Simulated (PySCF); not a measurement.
## Electronic structure of C8H7F in real space

Input file:

```
{"job": {"kind": "nmr", "xc": "PBE0", "basis": "pcSseg-1"}, "charge": 0, "multiplicity": 1}
F     -1.251074    -2.261832    -0.866477
C     -0.672915    -1.076851    -0.526072
C     -0.955162     0.100655    -1.342951
C      0.067418     0.955018    -1.266735
C      1.110517     0.470558    -0.286517
C      0.550524     1.185021     0.923609
C     -0.314710     0.407561     1.575932
C     -0.351043    -0.930207     0.986034
C      0.744958    -0.995701    -0.046869
H     -1.867875     0.214943    -1.897512
H      0.115693     1.929493    -1.718062
H      2.144970     0.687961    -0.539090
H      0.756831     2.222485     1.114717
H     -0.914399     0.685635     2.423723
H     -0.630317    -1.788234     1.578876
H      1.458984    -1.797561    -0.124016
```

Run with:

```sh
OMP_NUM_THREADS=1 python probes_run.py task.json out
```

Geometry: GFN2-xTB.

These are results of PBE0/pcSseg-1, SCF density, gas phase, non-relativistic in PySCF 2.14.0, not measurements.

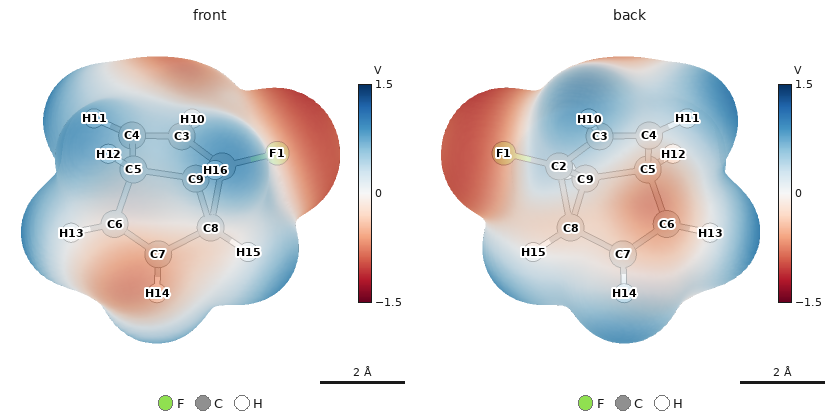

Figure 1. The molecular electrostatic potential painted on the density surface at 0.002 e/bohr³, seen from the front and from behind; the colour scale runs from red (negative) to blue (positive).

### Where is the surface potential most negative and most positive?

The most negative region (about −1.0 V, or −23 kcal/mol for a unit charge) lies over F1, the most positive (about +1.0 V, or +23 kcal/mol for a unit charge) over H11 and H13.

### What dipole moment does the calculation give?

Its dipole moment is 1.71 D.

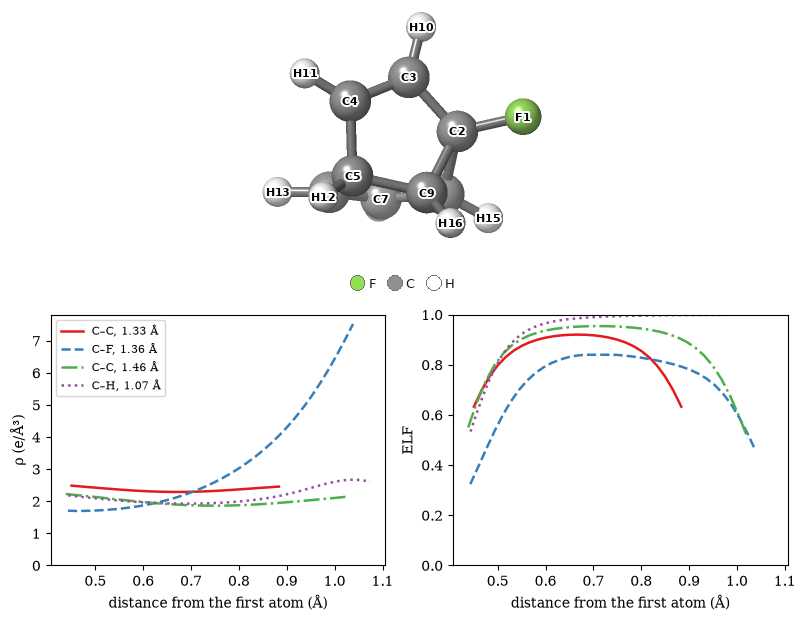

Figure 2. Total electron density and electron localisation function along straight lines between neighbouring atoms. The curves leave out the atomic cores. The structure is drawn too.

### Compare the contacts.

C–C (1.33 Å): the density is about 2.3 e/Å³ at the midpoint; the ELF peaks at about 0.90 between the atoms (a short, multiple covalent bond).
C–F (1.36 Å): ρ at the midpoint is about 2.2 e/Å³, with its minimum of 1.7 e/Å³ about 0.5 Å from C; the ELF peaks at about 0.85 between the atoms; a polar covalent bond.
C–C (1.46 Å): ρ is about 1.9 e/Å³ halfway; the ELF peaks at about 0.95 between the atoms, as expected for a covalent bond.
C–H (1.07 Å): ρ is about 2 e/Å³ halfway; the ELF climbs to about 1 towards the hydrogen, as it does in any bond to H: a covalent bond by its length.

Timing: the PBE0/pcSseg-1 NMR shielding run behind this (16 atoms in its input) took 92 s (wall time) on one thread (processor not recorded).
